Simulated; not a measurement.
# Ta2W3: what a guessed cell relaxes into, part 2 of 3

Aim: relax a trial structure of Ta2W3 and see where it ends.

DFT PBE, scalar-relativistic, plane waves, PAW.

## Step 3: Coarse relaxation

input.yaml

```yaml
crystal:
  lattice:
    - [4.06231589, 0.0, 0.0]
    - [-2.03115795, 3.51806876, 0.0]
    - [0.0, 0.0, 7.38012723]
  atoms:
    - { symbol: Ta, position: [0.0, 0.0, 0.34859027] }
    - { symbol: Ta, position: [0.0, 0.0, 0.65140973] }
    - { symbol: W, position: [0.33333333, 0.66666667, 0.0] }
    - { symbol: W, position: [0.66666667, 0.33333333, 0.0] }
    - { symbol: W, position: [0.0, 0.0, 0.0] }
basis:
  ecutwfc: 420
kpoints:
  mp_grid: { grid: [6, 6, 4] }
hamiltonian:
  xc: pbe
scf:
  occupations: { method: gaussian, width: 0.1 }
  lower_state_search: "off"
output:
  forces: true
  stress: true
  eigenvalues: true
relax:
  adjacent_minimum: "off"
  f_tol: 0.04
  max_steps: 70
  cell: { stress_tol: 0.4 }
```

Launch:

```sh
> dft run input.yaml --threads 1 --pin off --max-ram 2560MiB --backend cpu --events-out ev --progress --plain --runs-dir out
```

Standard output:

```text
Warning: RAYON_NUM_THREADS=1 ignored (pool sized by the plan → 1); use --threads N
Engine: dft, x86_64-unknown-linux-gnu
Pseudopotentials: kind: paw
Pseudopotential: Ta, paw, valence charge 13, recommended cutoff 420 eV (normal), Ta.paw
Pseudopotential: W, paw, valence charge 14, recommended cutoff 420 eV (normal), W.paw
Functional definition: PBE
  parameter kappa = 0.804
  parameter beta = 0.06672455060314922
  exchange = pbe_x(kappa = kappa, mu = beta*pi^2/3)
  correlation = pbe_c(beta = beta)
Crystal: 5 atoms, lattice volume = 105.473 Å³
Basis set: ecut = 420 eV, 2053 PW (Γ), exchange–correlation on 60×60×100 points (8 copies of the dense FFT grid, shifted against one another)
Bands: 41, of which v1, the nominal top of the filled ones, is band 34 counted from 1 (33 counted from 0)
Symmetry: 24 space group operations
Space group: P6/mmm (ITA 191), of the structure as read, at distance tolerance 4.7e-5 Å
k-points: 21 of 144
Non-local potential: Ta, projectors of the file, l = 0: 3, l = 1: 2, l = 2: 2, l = 3: 1
Non-local potential: W, projectors of the file, l = 0: 3, l = 1: 2, l = 2: 2, l = 3: 1
PAW form: soft (Blöchl's): semilocal exchange-correlation on the pseudo side does not see the compensation charge
PAW one-centre angular grid: Ta, 590 points (default); XC on 64 Gauss nodes
PAW one-centre angular grid: W, 590 points (default); XC on 64 Gauss nodes
Initial density: superposition of atomic densities (neutral atoms: chi_scale 0, normalization atom), corrected by the library's trained network
Initial wavefunctions: pseudopotential atomic-orbital guess
Functional: x = pbe(κ = 0.804, μ = 0.2195149727645171), c = pbe(β = 0.06672455060314922)
SCF iter   1: F=—  HF=-51002.732644 eV  |F-HF|=—  |Δ(HF+E_count)|=         —  Δρ=3.46e-2  dr2=8.58e0  ethr=1.77e-3  ⟨swp⟩=5.5  Hψ=3312  notcnv=0
preconditioner: auto → Kerker (q_TF=auto, 2.536 Å⁻¹)  [metal: Δε(μ)=0.013 eV  Ē_g=4.857 eV  σ=0.100 eV  W_gap=0.07  n_scr=34 (ndim 8)  ℏωp=19.1 eV  f_vac=0.000  D(μ)=7.83/eV (n_scr^D=86)]
SCF iter   2: F=—  HF=-51002.359177 eV  |F-HF|=—  |Δ(HF+E_count)|=   3.73e-1  Δρ=1.71e-2  dr2=1.89e0  ethr=1.77e-3  ⟨swp⟩=1.8  Hψ=1061  notcnv=0  defer=7
SCF iter   3: F=—  HF=-51002.210292 eV  |F-HF|=—  |Δ(HF+E_count)|=   1.49e-1  Δρ=6.17e-3  dr2=2.55e-1  ethr=1.77e-3  ⟨swp⟩=2.1  Hψ=929  notcnv=0  defer=7
SCF iter   4: F=—  HF=-51002.185945 eV  |F-HF|=—  |Δ(HF+E_count)|=   2.43e-2  Δρ=1.59e-3  dr2=5.27e-3  ethr=3.76e-4  ⟨swp⟩=1.3  Hψ=1036  notcnv=0  defer=22
SCF iter   5: F=—  HF=-51002.185691 eV  |F-HF|=—  |Δ(HF+E_count)|=   2.55e-4  Δρ=1.90e-4  dr2=5.59e-5  ethr=7.76e-6  ⟨swp⟩=2.0  Hψ=1131  notcnv=0  defer=22
SCF iter   6: F=—  HF=-51002.185685 eV  |F-HF|=—  |Δ(HF+E_count)|=   5.49e-6  Δρ=7.62e-5  dr2=1.13e-5  ethr=8.22e-8  ⟨swp⟩=2.3  Hψ=1362  notcnv=0  defer=22
SCF iter   7: F=—  HF=-51002.185687 eV  |F-HF|=—  |Δ(HF+E_count)|=   1.63e-6  Δρ=2.09e-5  dr2=9.02e-7  ethr=1.66e-8  ⟨swp⟩=2.0  Hψ=991  notcnv=0  defer=22
SCF iter   8: F=-51002.185687 eV  HF=-51002.185687 eV  |F-HF|=3.86e-8  |Δ(HF+E_count)|=   1.29e-8  Δρ=6.42e-6  dr2=7.69e-8  ethr=1.47e-10  ⟨swp⟩=10.5  Hψ=3755  notcnv=0
SCF 1 converged in 8 iterations: F = -51002.185687 eV  dr2 = 7.69e-8
relax step   1: F+E_penalty+E_count = -51002.18568686 eV  Δ(F+E_penalty+E_count) = +0.000e0 eV  max|allowed force component| = 2.762e0 eV/Å  Δτ_max = 0.0000 Å  P = +47.906 GPa  Ω = 105.473 Å³  (8 SCF iters, dr2 threshold 1.00e-7 eV, accepted)
Crystal: 5 atoms, lattice volume = 116.556 Å³
Basis set: ecut = 420 eV, 2299 PW (Γ), exchange–correlation on 60×60×100 points (8 copies of the dense FFT grid, shifted against one another)
Initial density: handed on by an earlier stage of this run
Initial wavefunctions: those handed on with the density
SCF iter   1: F=—  HF=-51005.753074 eV  |F-HF|=—  |Δ(HF+E_count)|=         —  Δρ=2.15e-2  dr2=3.28e0  ethr=3.10e-3  ⟨swp⟩=8.9  Hψ=3706  notcnv=0
preconditioner: auto → Kerker (q_TF=auto, 2.494 Å⁻¹)  [metal: Δε(μ)=0.028 eV  Ē_g=4.240 eV  σ=0.100 eV  W_gap=0.16  n_scr=34 (ndim 8)  ℏωp=18.2 eV  f_vac=0.000  D(μ)=7.27/eV (n_scr^D=66)]
SCF iter   2: F=—  HF=-51005.570762 eV  |F-HF|=—  |Δ(HF+E_count)|=   1.82e-1  Δρ=9.62e-3  dr2=5.94e-1  ethr=3.10e-3  ⟨swp⟩=1.0  Hψ=1030  notcnv=0
SCF iter   3: F=—  HF=-51005.519341 eV  |F-HF|=—  |Δ(HF+E_count)|=   5.14e-2  Δρ=2.36e-3  dr2=1.77e-2  ethr=8.74e-4  ⟨swp⟩=2.3  Hψ=1081  notcnv=0  defer=16
SCF iter   4: F=—  HF=-51005.517411 eV  |F-HF|=—  |Δ(HF+E_count)|=   1.93e-3  Δρ=1.35e-3  dr2=9.63e-3  ethr=2.60e-5  ⟨swp⟩=2.1  Hψ=1170  notcnv=0  defer=14
SCF iter   5: F=—  HF=-51005.516903 eV  |F-HF|=—  |Δ(HF+E_count)|=   5.08e-4  Δρ=3.45e-4  dr2=6.48e-4  ethr=1.42e-5  ⟨swp⟩=1.1  Hψ=850  notcnv=0  defer=15
SCF iter   6: F=—  HF=-51005.516866 eV  |F-HF|=—  |Δ(HF+E_count)|=   3.68e-5  Δρ=9.46e-5  dr2=2.21e-5  ethr=9.53e-7  ⟨swp⟩=1.7  Hψ=872  notcnv=0  defer=16
SCF iter   7: F=—  HF=-51005.516830 eV  |F-HF|=—  |Δ(HF+E_count)|=   3.65e-5  Δρ=3.04e-5  dr2=3.83e-6  ethr=3.26e-8  ⟨swp⟩=2.0  Hψ=1126  notcnv=0  defer=22
SCF iter   8: F=-51005.516829 eV  HF=-51005.516829 eV  |F-HF|=1.08e-7  |Δ(HF+E_count)|=   1.32e-7  Δρ=8.44e-6  dr2=2.39e-7  ethr=7.35e-10  ⟨swp⟩=8.9  Hψ=3693  notcnv=0
SCF 2 converged in 8 iterations: F = -51005.516829 eV  dr2 = 2.39e-7
relax step   2: F+E_penalty+E_count = -51005.51682935 eV  Δ(F+E_penalty+E_count) = -3.331e0 eV  max|allowed force component| = 1.603e0 eV/Å  Δτ_max = 0.0414 Å  P = +21.760 GPa  Ω = 116.556 Å³  energy of the carried Pulay correction = -3.962e-3 eV  (8 SCF iters, dr2 threshold 5.00e-7 eV, accepted)
Crystal: 5 atoms, lattice volume = 123.176 Å³
Basis set: ecut = 420 eV, 2405 PW (Γ), exchange–correlation on 60×60×100 points (8 copies of the dense FFT grid, shifted against one another)
SCF iter   1: F=—  HF=-51007.476498 eV  |F-HF|=—  |Δ(HF+E_count)|=         —  Δρ=2.65e-2  dr2=4.70e0  ethr=3.10e-3  ⟨swp⟩=9.5  Hψ=3948  notcnv=0
preconditioner: auto → Kerker (q_TF=auto, 2.471 Å⁻¹)  [metal: Δε(μ)=0.044 eV  Ē_g=4.024 eV  σ=0.100 eV  W_gap=0.24  n_scr=34 (ndim 8)  ℏωp=17.7 eV  f_vac=0.000  D(μ)=4.48/eV (n_scr^D=34)]
SCF iter   2: F=—  HF=-51007.142742 eV  |F-HF|=—  |Δ(HF+E_count)|=   3.34e-1  Δρ=1.20e-2  dr2=9.56e-1  ethr=3.10e-3  ⟨swp⟩=1.5  Hψ=1045  notcnv=0  defer=2
SCF iter   3: F=—  HF=-51007.047552 eV  |F-HF|=—  |Δ(HF+E_count)|=   9.52e-2  Δρ=2.70e-3  dr2=2.17e-2  ethr=1.41e-3  ⟨swp⟩=2.3  Hψ=1196  notcnv=0  defer=15
SCF iter   4: F=—  HF=-51007.044371 eV  |F-HF|=—  |Δ(HF+E_count)|=   3.18e-3  Δρ=1.02e-3  dr2=6.18e-3  ethr=3.20e-5  ⟨swp⟩=2.0  Hψ=1225  notcnv=0  defer=20
SCF iter   5: F=—  HF=-51007.043680 eV  |F-HF|=—  |Δ(HF+E_count)|=   6.92e-4  Δρ=4.08e-4  dr2=9.08e-4  ethr=9.10e-6  ⟨swp⟩=1.9  Hψ=904  notcnv=0  defer=20
SCF iter   6: F=—  HF=-51007.043589 eV  |F-HF|=—  |Δ(HF+E_count)|=   9.04e-5  Δρ=1.48e-4  dr2=4.99e-5  ethr=1.34e-6  ⟨swp⟩=2.0  Hψ=1024  notcnv=0  defer=20
SCF iter   7: F=—  HF=-51007.043541 eV  |F-HF|=—  |Δ(HF+E_count)|=   4.89e-5  Δρ=3.17e-5  dr2=2.00e-6  ethr=7.34e-8  ⟨swp⟩=2.0  Hψ=1111  notcnv=0  defer=20
SCF iter   8: F=-51007.043541 eV  HF=-51007.043541 eV  |F-HF|=7.88e-9  |Δ(HF+E_count)|=   7.09e-7  Δρ=8.85e-6  dr2=1.68e-7  ethr=7.35e-10  ⟨swp⟩=9.7  Hψ=3665  notcnv=0
SCF 3 converged in 8 iterations: F = -51007.043541 eV  dr2 = 1.68e-7
relax step   3: F+E_penalty+E_count = -51007.04354122 eV  Δ(F+E_penalty+E_count) = -1.527e0 eV  max|allowed force component| = 1.208e-1 eV/Å  Δτ_max = 0.0858 Å  P = +9.844 GPa  Ω = 123.176 Å³  energy of the carried Pulay correction = -6.147e-3 eV  (8 SCF iters, dr2 threshold 5.00e-7 eV, accepted)
Crystal: 5 atoms, lattice volume = 133.017 Å³
Basis set: ecut = 420 eV, 2599 PW (Γ), exchange–correlation on 60×60×100 points (8 copies of the dense FFT grid, shifted against one another)
iter 1 solved again at ethr=3.65e-4 eV; its pass at ethr=3.10e-3 eV (dr2=2.48e-1 eV) is discarded
SCF iter   1: F=—  HF=-51007.310587 eV  |F-HF|=—  |Δ(HF+E_count)|=         —  Δρ=7.89e-3  dr2=2.49e-1  ethr=3.65e-4  ⟨swp⟩=1.0  Hψ=4119  notcnv=0
preconditioner: auto → Kerker (q_TF=auto, 2.440 Å⁻¹)  [metal: Δε(μ)=0.055 eV  Ē_g=3.547 eV  σ=0.100 eV  W_gap=0.30  n_scr=34 (ndim 8)  ℏωp=17.0 eV  f_vac=0.000  D(μ)=7.07/eV (n_scr^D=66)]
SCF iter   2: F=—  HF=-51007.280533 eV  |F-HF|=—  |Δ(HF+E_count)|=   3.01e-2  Δρ=4.25e-3  dr2=6.52e-2  ethr=3.65e-4  ⟨swp⟩=1.2  Hψ=875  notcnv=0
SCF iter   3: F=—  HF=-51007.266092 eV  |F-HF|=—  |Δ(HF+E_count)|=   1.44e-2  Δρ=8.82e-4  dr2=3.69e-3  ethr=9.58e-5  ⟨swp⟩=2.0  Hψ=1086  notcnv=0
SCF iter   4: F=—  HF=-51007.265344 eV  |F-HF|=—  |Δ(HF+E_count)|=   7.47e-4  Δρ=2.95e-4  dr2=3.77e-4  ethr=5.43e-6  ⟨swp⟩=2.0  Hψ=1083  notcnv=0
SCF iter   5: F=—  HF=-51007.265269 eV  |F-HF|=—  |Δ(HF+E_count)|=   7.59e-5  Δρ=1.12e-4  dr2=5.82e-5  ethr=5.54e-7  ⟨swp⟩=2.0  Hψ=1089  notcnv=0
SCF iter   6: F=—  HF=-51007.265269 eV  |F-HF|=—  |Δ(HF+E_count)|=   7.78e-7  Δρ=3.50e-5  dr2=2.85e-6  ethr=8.56e-8  ⟨swp⟩=2.0  Hψ=1024  notcnv=0
SCF iter   7: F=-51007.265271 eV  HF=-51007.265271 eV  |F-HF|=1.07e-7  |Δ(HF+E_count)|=   1.32e-6  Δρ=1.07e-5  dr2=2.28e-7  ethr=7.35e-10  ⟨swp⟩=7.4  Hψ=3505  notcnv=0
SCF 4 converged in 7 iterations: F = -51007.265271 eV  dr2 = 2.28e-7
relax step   4: F+E_penalty+E_count = -51007.26527084 eV  Δ(F+E_penalty+E_count) = -2.217e-1 eV  max|allowed force component| = 3.286e-1 eV/Å  Δτ_max = 0.0001 Å  P = -1.133 GPa  Ω = 133.017 Å³  energy of the carried Pulay correction = -9.173e-3 eV  (7 SCF iters, dr2 threshold 5.00e-7 eV, accepted)
Crystal: 5 atoms, lattice volume = 131.846 Å³
Basis set: ecut = 420 eV, 2611 PW (Γ), exchange–correlation on 60×60×100 points (8 copies of the dense FFT grid, shifted against one another)
iter 1 solved again at ethr=1.70e-4 eV; its pass at ethr=3.10e-3 eV (dr2=1.15e-1 eV) is discarded
SCF iter   1: F=—  HF=-51007.312159 eV  |F-HF|=—  |Δ(HF+E_count)|=         —  Δρ=4.43e-3  dr2=1.21e-1  ethr=1.70e-4  ⟨swp⟩=1.0  Hψ=3948  notcnv=0
preconditioner: auto → Kerker (q_TF=auto, 2.443 Å⁻¹)  [metal: Δε(μ)=0.023 eV  Ē_g=3.610 eV  σ=0.100 eV  W_gap=0.13  n_scr=34 (ndim 8)  ℏωp=17.1 eV  f_vac=0.001  D(μ)=6.58/eV (n_scr^D=54)]
SCF iter   2: F=—  HF=-51007.301972 eV  |F-HF|=—  |Δ(HF+E_count)|=   1.02e-2  Δρ=1.89e-3  dr2=2.21e-2  ethr=1.70e-4  ⟨swp⟩=1.7  Hψ=887  notcnv=0
SCF iter   3: F=—  HF=-51007.298788 eV  |F-HF|=—  |Δ(HF+E_count)|=   3.18e-3  Δρ=5.15e-4  dr2=1.60e-3  ethr=3.26e-5  ⟨swp⟩=2.0  Hψ=1015  notcnv=0
SCF iter   4: F=—  HF=-51007.298466 eV  |F-HF|=—  |Δ(HF+E_count)|=   3.22e-4  Δρ=2.24e-4  dr2=2.15e-4  ethr=2.35e-6  ⟨swp⟩=2.0  Hψ=1138  notcnv=0
SCF iter   5: F=—  HF=-51007.298401 eV  |F-HF|=—  |Δ(HF+E_count)|=   6.53e-5  Δρ=8.58e-5  dr2=2.15e-5  ethr=3.16e-7  ⟨swp⟩=2.0  Hψ=1136  notcnv=0
SCF iter   6: F=—  HF=-51007.298401 eV  |F-HF|=—  |Δ(HF+E_count)|=   1.27e-8  Δρ=2.56e-5  dr2=1.49e-6  ethr=3.16e-8  ⟨swp⟩=2.0  Hψ=1126  notcnv=0
SCF iter   7: F=-51007.298401 eV  HF=-51007.298401 eV  |F-HF|=2.39e-8  |Δ(HF+E_count)|=   6.57e-7  Δρ=5.21e-6  dr2=5.21e-8  ethr=7.35e-10  ⟨swp⟩=7.0  Hψ=3371  notcnv=0
SCF 5 converged in 7 iterations: F = -51007.298401 eV  dr2 = 5.21e-8
relax step   5: F+E_penalty+E_count = -51007.29840144 eV  Δ(F+E_penalty+E_count) = -3.313e-2 eV  max|allowed force component| = 1.085e-2 eV/Å  Δτ_max = 0.0150 Å  P = -0.110 GPa  Ω = 131.846 Å³  energy of the carried Pulay correction = -8.825e-3 eV  (7 SCF iters, dr2 threshold 5.00e-7 eV, accepted)
Basis set: ecut = 420 eV, 2611 PW (Γ), exchange–correlation on 64×64×100 points (8 copies of the dense FFT grid, shifted against one another)
Initial wavefunctions: pseudopotential atomic-orbital guess (no wavefunctions were taken with the density)
iter 1 solved again at ethr=3.65e-7 eV; its pass at ethr=3.10e-3 eV (dr2=2.48e-4 eV) is discarded
SCF iter   1: F=—  HF=-51007.311622 eV  |F-HF|=—  |Δ(HF+E_count)|=         —  Δρ=5.47e-4  dr2=2.76e-5  ethr=3.65e-7  ⟨swp⟩=3.6  Hψ=5530  notcnv=0
preconditioner: auto → Kerker (q_TF=auto, 2.443 Å⁻¹)  [metal: Δε(μ)=0.038 eV  Ē_g=3.588 eV  σ=0.100 eV  W_gap=0.21  n_scr=34 (ndim 8)  ℏωp=17.1 eV  f_vac=0.003  D(μ)=6.60/eV (n_scr^D=54)]
SCF iter   2: F=—  HF=-51007.313016 eV  |F-HF|=—  |Δ(HF+E_count)|=   1.39e-3  Δρ=2.82e-4  dr2=7.18e-6  ethr=4.06e-8  ⟨swp⟩=2.0  Hψ=999  notcnv=0
SCF iter   3: F=—  HF=-51007.313494 eV  |F-HF|=—  |Δ(HF+E_count)|=   4.78e-4  Δρ=7.65e-6  dr2=3.63e-8  ethr=1.06e-8  ⟨swp⟩=2.0  Hψ=1499  notcnv=0
SCF iter   4: F=—  HF=-51007.313497 eV  |F-HF|=—  |Δ(HF+E_count)|=   3.64e-6  Δρ=1.93e-6  dr2=3.14e-9  ethr=5.34e-11  ⟨swp⟩=2.0  Hψ=1157  notcnv=0
iter 5 did not close the SCF: its close was put off for the readings that it lacked (scf_convergence_deferred on its scf_iter line)
SCF iter   5: F=-51007.313497 eV  HF=-51007.313497 eV  |F-HF|=2.18e-11  |Δ(HF+E_count)|=   4.80e-9  Δρ=3.34e-7  dr2=1.87e-10  ethr=4.62e-12  ⟨swp⟩=2.0  Hψ=1150  notcnv=0
SCF iter   6: F=-51007.313497 eV  HF=-51007.313497 eV  |F-HF|=1.46e-11  |Δ(HF+E_count)|=  7.28e-11  Δρ=9.99e-8  dr2=1.63e-11  ethr=1.00e-12  ⟨swp⟩=3.5  Hψ=2500  notcnv=0
SCF 6 converged in 6 iterations: F = -51007.313497 eV  dr2 = 1.63e-11
relax step   6: F+E_penalty+E_count = -51007.31349740 eV  Δ(F+E_penalty+E_count) = -1.510e-2 eV  max|allowed force component| = 9.821e-3 eV/Å  Δτ_max = 0.0000 Å  P = -0.016 GPa  Ω = 131.846 Å³  stress off target by 1.98e-1 GPa  SCF on the basis re-selected at this cell (its energy is not comparable with the rows above)  (6 SCF iters)
basis re-selected at this cell: Δ(F+E_penalty+E_count) = -1.510e-2 eV, ΔP = +0.093 GPa vs the last step (what re-selecting the basis moved, of the pressure what is left beyond the Pulay correction that the steps carried, after the strain that the cell walked since its last selection, with what the two solves' SCF thresholds leave and, on support functions, any second-order correction that the steps lacked; it is no measure of the basis error at this ecutwfc). The dense FFT grid was sized anew with the basis: this SCF ran on 32×32×50 points, the steps before it on 30×30×50, so part of this shift can come from that change (see relax.cell in the input reference). This SCF's stress stands 1.98e-1 GPa from its target on what of the cell is left free (relax.cell.stress_tol is 4.00e-1 GPa) and its largest allowed force component is 9.82e-3 eV/Å (relax.f_tol is 4.00e-2 eV/Å): within both
SCF converged after 6 iterations
Free energy (F): -51007.313497 eV
Harris-Foulkes:  -51007.313497 eV  (|F-HF|=1.46e-11)
Internal energy: -51007.280510 eV  (E = F + TS)
E sigma→0 (E₀):  -51007.297004 eV
Entropy (-TS):   -0.032987 eV (-6.597 meV/atom)
Fermi energy:    12.128209 eV
--- Per-component energies (eV) ---
  E_band       = -1074.453133
  E_kinetic    = 2074.115631
  E_local      = -7235.253187  (includes V_loc(G=0)·N_el)
  E_nonlocal   = 38.759344
  E_hartree    = 2880.205679
  E_xc         = -1227.623007
  E_vxc        = -1111.072985  (∫ρ·V_xc dr)
  E_paw        = -42481.927574  (= ΣΔE_a)
  E_vpaw       = -601.413301  (= ΣTr[D̂ρ^β])
  E_aug_tail   = 0.000139  (compensation charges beyond the density's cutoff)
  E_ewald      = -5055.557533
  E_smearing   = -0.032987  (= −TS)
  E_closure    = 0.000000  (closes the sum)
  Σ components = -51007.313497   (vs F -51007.313497, Δ=0.00e0)
--- Forces (eV/Å), atoms counted from 1 ---
  atom   1  Ta    -0.00000000     0.00000000     0.00982079
  atom   2  Ta     0.00000000    -0.00000000    -0.00982079
  atom   3  W     -0.00000000     0.00000000    -0.00000000
  atom   4  W      0.00000000    -0.00000000     0.00000000
  atom   5  W      0.00000000    -0.00000000     0.00000000
  max |Σ_I F_I| component: 4.63e-18 eV/Å
--- Stress (GPa, compression-positive) ---
        0.074955      -0.000000      -0.000000
        0.000000       0.074955      -0.000000
       -0.000000      -0.000000      -0.198297
  P = ⅓ Tr σ = -0.0161 GPa (-0.161 kbar)
--- Band table (eV; the first three rows and the last of 21) ---
  k-point 0: bands = ["-61.8056", "-61.6455", "-61.3081", "-56.5819", "-56.4602", "-26.3926", "-26.3697", "-26.3697", "-26.2063", "-26.2063", "-26.0839", "-26.0042", "-25.0155", "-25.0155", "-23.5884", "-23.1471", "-23.1471", "-23.0014", "-23.0014", "-21.9962", "4.3559", "7.2579", "9.1059", "9.1510", "9.1510", "9.5526", "10.0344", "10.0344", "10.1537", "10.1537", "10.5336", "10.5336", "11.7668", "11.7668", "11.8756", "11.8958", "11.8958", "12.5252", "12.5252", "13.2226", "13.6455"]
  k-point 1: bands = ["-61.8056", "-61.6455", "-61.3080", "-56.5839", "-56.4582", "-26.4175", "-26.3697", "-26.3697", "-26.2062", "-26.2062", "-26.0994", "-26.0042", "-25.0154", "-25.0154", "-23.4058", "-23.1520", "-23.1520", "-22.9966", "-22.9966", "-22.1486", "4.4316", "7.5282", "8.8697", "8.8697", "9.0069", "9.5706", "10.0905", "10.0905", "10.3243", "10.3243", "10.5995", "10.5995", "11.7777", "11.7777", "12.2148", "12.2148", "12.2540", "12.6017", "12.6017", "13.1433", "13.2375"]
  k-point 2: bands = ["-61.8056", "-61.6455", "-61.3080", "-56.5859", "-56.4563", "-26.4433", "-26.3697", "-26.3697", "-26.2062", "-26.2062", "-26.1119", "-26.0042", "-25.0153", "-25.0153", "-23.1666", "-23.1565", "-23.1565", "-22.9921", "-22.9921", "-22.3597", "4.5050", "7.8599", "8.6838", "8.6838", "8.7410", "10.0412", "10.0412", "10.4925", "10.4925", "10.5368", "10.6506", "10.6506", "10.6897", "11.7880", "11.7880", "12.7053", "12.7053", "12.7156", "12.7156", "13.2527", "13.3976"]
  k-point 20: bands = ["-61.7159", "-61.7159", "-61.3297", "-56.5858", "-56.4562", "-26.4703", "-26.3556", "-26.3556", "-26.3497", "-26.1071", "-26.1071", "-25.4403", "-25.2757", "-25.2757", "-23.1663", "-23.1595", "-23.1595", "-22.9948", "-22.9948", "-22.3589", "7.0832", "7.1439", "7.1439", "8.0655", "8.0655", "8.5271", "9.5465", "10.2800", "10.2800", "10.6515", "10.9274", "10.9274", "11.8527", "12.2540", "12.2540", "12.3535", "12.3535", "12.5517", "14.0412", "14.0412", "14.4099"]
--- Relaxed structure (5 steps of the walk, 5 accepted, 1 SCFs on fresh bases) ---
  F+E_penalty+E_count = -51007.31349740 eV   max|allowed force component| = 9.821e-3 eV/Å   (the final SCF, on the basis selected at the relaxed cell)
  cell:  # Å, volume = 131.8457 Å³
    - [4.573537357719149, 3.2500341273552387e-9, 6.623591599753746e-34]
    - [-2.2867686816741863, 3.9607995353169234, -1.4784192999617978e-33]
    - [-1.2033271195911895e-33, -2.4066542391823798e-33, 7.278315146211239]
  atoms:
    - { symbol: Ta, position: [1.7135871785405688e-33, -1.9057739144724813e-34, 0.32931364393418344] }
    - { symbol: Ta, position: [1.2712725931091233e-33, 2.8387021069381568e-34, 0.6706863560658163] }
    - { symbol: W, position: [0.3333333333333332, 0.6666666666666665, -6.741508469902544e-36] }
    - { symbol: W, position: [0.6666666666666665, 0.3333333333333333, 1.0655932742749226e-35] }
    - { symbol: W, position: [-1.1119402733780696e-33, 1.6423187127799176e-35, -1.3048080909488843e-36] }
```

Run time: 24 s. Hardware: 1 thread of Intel Xeon Platinum 8488C (Sapphire Rapids), shared host; peak memory 0.47 GiB.

Relaxation path:

```csv
step,energy from step 1 (eV/cell),largest force component (eV/Å),pressure (GPa),volume (Å³)
1,0.0000,2.7619,47.91,105.47
2,-3.3311,1.6032,21.76,116.56
3,-4.8579,0.1208,9.84,123.18
4,-5.0796,0.3286,-1.13,133.02
5,-5.1127,0.0108,-0.11,131.85
6,-5.1278,0.0098,-0.02,131.85
```

Step 1 is the start. Step 6 repeats the geometry before it on a plane-wave basis chosen anew for that cell, so its energy need not be comparable with the rows above.

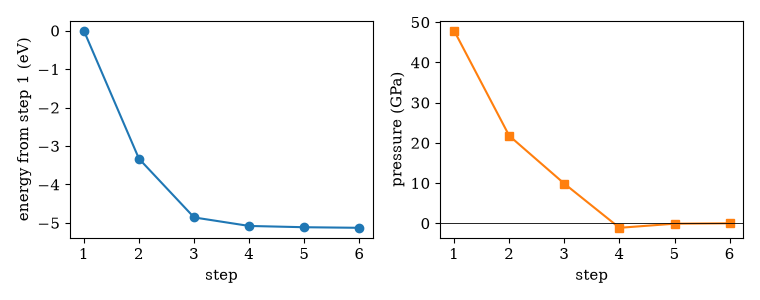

Energy and pressure along the relaxation.

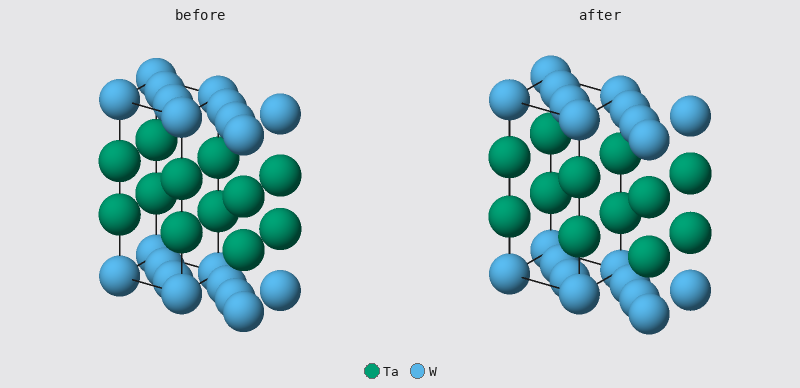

The structure before (left) and after (right) the relaxation, drawn at the same scale.

|  | before | after | change |
| --- | --- | --- | --- |
| a (Å) | 4.062 | 4.574 | +12.6 % |
| b (Å) | 4.062 | 4.574 | +12.6 % |
| c (Å) | 7.380 | 7.278 | -1.4 % |
| volume (Å³/atom) | 21.09 | 26.37 | +25.0 % |
| shortest distance (Å) | 2.235 | 2.397 | +7.2 % |
| space group (0.01 Å) | P6/mmm | P6/mmm | same |

Forces and stress were held to the start's 24 operations: a distortion of lower symmetry was not tested.

[end of part 2 of 3]
